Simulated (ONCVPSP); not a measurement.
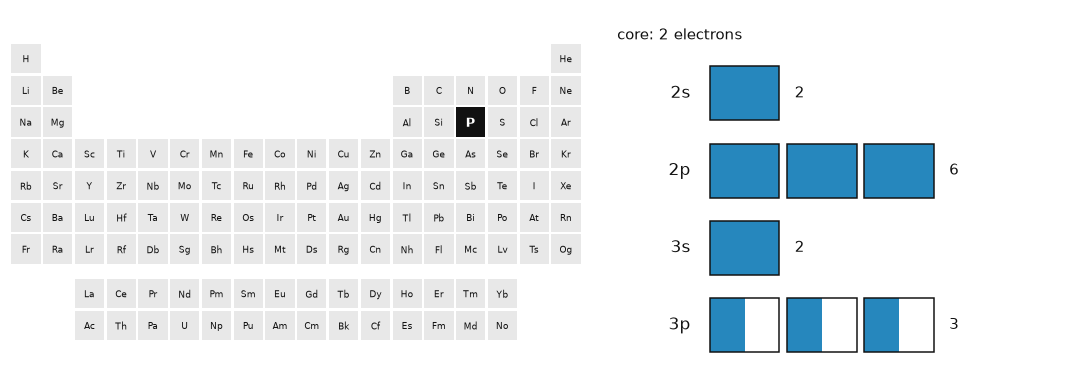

Fig. 1: Left, the place of phosphorus in the periodic table; right, the valence shells of the reference configuration: a box for each of the 2l + 1 orbitals, shaded by the share of the shell that is filled, with the electron count at the right. The shells are those of the unaltered input.

**P: pseudopotential generation**

- system: phosphorus (P, Z = 15), core [He], reference valence 2s2 2p6 3s2 3p3, valence charge 13. (This line and the method describe the unaltered input from which the odd one was made.)
- method: ONCV potential, PBEsol, scalar-relativistic, made with ONCVPSP 4.0.1

Input file:
```
# ATOM AND REFERENCE CONFIGURATION
# atsym  z   nc   nv     iexc    psfile
  P 15.00    1    4  -116133      upf
#
#   n    l    f
    1    0    2.00
    2    0    2.00
    2    1    6.00
    3    0    2.00
    3    1    3.00
#
# PSEUDOPOTENTIAL AND OPTIMIZATION
# lmax
    2
#
#   l,   rc,      ep,       ncon, nbas, qcut
    0    0.75    0.00    4    7   19.60
    1    0.75    0.00    3    6   23.20
    2    0.65    0.33    5   11   13.60
#
# LOCAL POTENTIAL
# lloc, lpopt,  rc(5),   dvloc0
    2    5    0.65    0.00
#
# VANDERBILT-KLEINMAN-BYLANDER PROJECTORs
# l, nproj, debl
    0    2    1.30
    1    2    2.30
    2    0    1.00
#
# MODEL CORE CHARGE
# icmod, fcfact, rcfact
    0    0.00    0.00
#
# LOG DERIVATIVE ANALYSIS
# epsh1, epsh2, depsh
   -8.00    5.00    0.04
#
# OUTPUT GRID
# rlmax, drl
    6.00    0.01
#
# TEST CONFIGURATIONS
# ncnf
    4
# nvcnf
#   n    l    f
    4
    2    0    2.00
    2    1    6.00
    3    0    2.00
    3    1    2.00
#
    4
    2    0    2.00
    2    1    6.00
    3    0    2.00
    3    1    1.00
#
    4
    2    0    2.00
    2    1    6.00
    3    0    2.00
    3    1    0.00
#
    4
    2    0    2.00
    2    1    6.00
    3    0    1.00
    3    1    3.00
#
```

Hardware: 1 CPU thread, shared host.

Launched with:
```bash
oncvpsp.x < P.dat > P.out
```

Log (extracts):
```
ONCVPSP  (Optimized Norm-Conservinng Vanderbilt PSeudopotential)
scalar-relativistic version 4.0.1

ONCVPSP  (Optimized Norm-Conservinng Vanderbilt PSeudopotential)
scalar-relativistic version 4.0.1 03/01/2019

While it is not required under the terms of the GNU GPL, it is
suggested that you cite D. R. Hamann, Phys. Rev. B 88, 085117 (2013)
in any publication utilizing these pseudopotentials.

test_data: must have ncon+2 <= nbas <= ncon+5, l=   2
ERROR: test_data found   1 ERROR; stopping
```

Outcome:

| quantity | value |
| --- | --- |
| outcome | refused by the program |

What went wrong:

One thing in this input was made wrong on purpose: nbas of l = 2 set to 11. The generator stopped with the message “test_data: must have ncon+2 <= nbas <= ncon+5, l= 2”.

Run time: the ONCVPSP run behind this lasted 0.01 s of wall time on one thread (processor not recorded).
